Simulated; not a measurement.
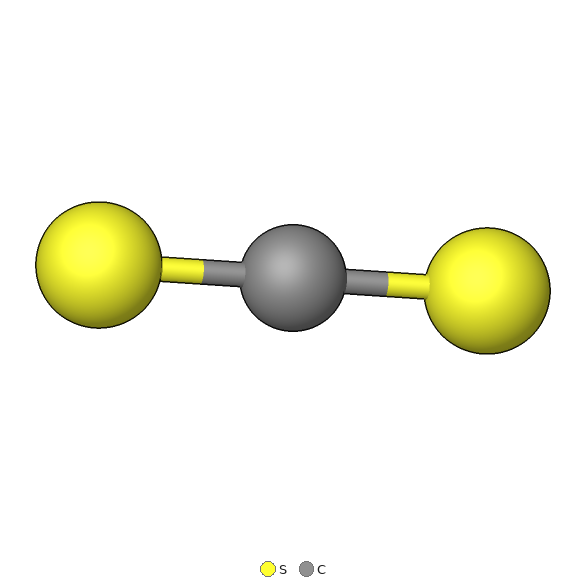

Ball-and-stick drawing of a structure.

The computed structure is the end point of a PBE0-D4/def2-TZVP optimisation. No frequency run is at hand to confirm it as a minimum.

Question: What is the molecular formula?

Answer: CS₂, 3 atoms: 1 carbon and 2 sulfur.

Question: Which point group does it belong to?

Answer: D∞h.

Question: Count the bonded pairs by element.

Answer: 2 C–S. Sticks follow a distance rule.

The PBE0-D4/def2-TZVP relaxation behind this (3 atoms in its input) took 1.2 s on 4 threads of AMD EPYC 9R45. The host was shared, and the program was a development build.
